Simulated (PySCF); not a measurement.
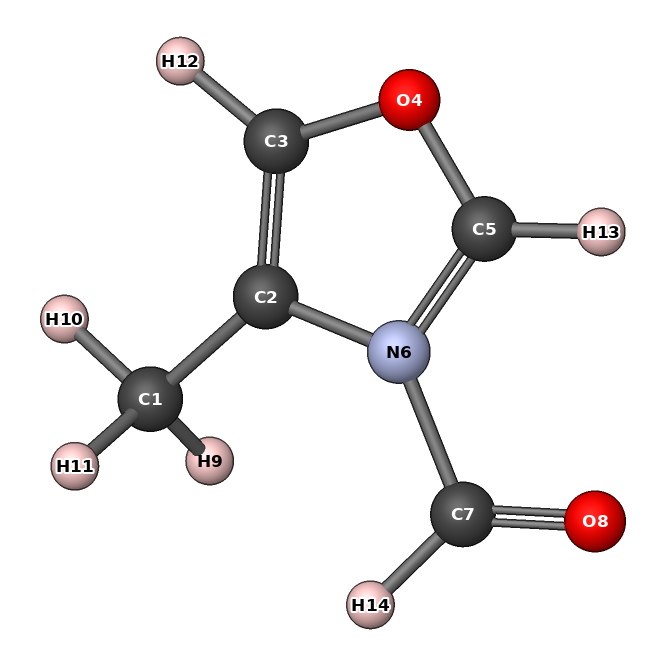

The questions are on isotropic NMR shieldings of the O atoms. The species has charge +1 and is a spin singlet. Geometry: a distorted geometry made from a computed GFN2-xTB structure, not a minimum. Level of theory: GIAO PBE0/pcSseg-1 NMR shielding, non-relativistic, gas phase (PySCF 2.14.0).

Give the isotropic NMR shieldings of the O atoms atom by atom.

```csv
atom,σ (ppm)
O4,21.0
O8,−272.9
```

The PBE0/pcSseg-1 NMR shielding run behind this (14 atoms in its input) took 38 s of wall time on one thread (processor not recorded).
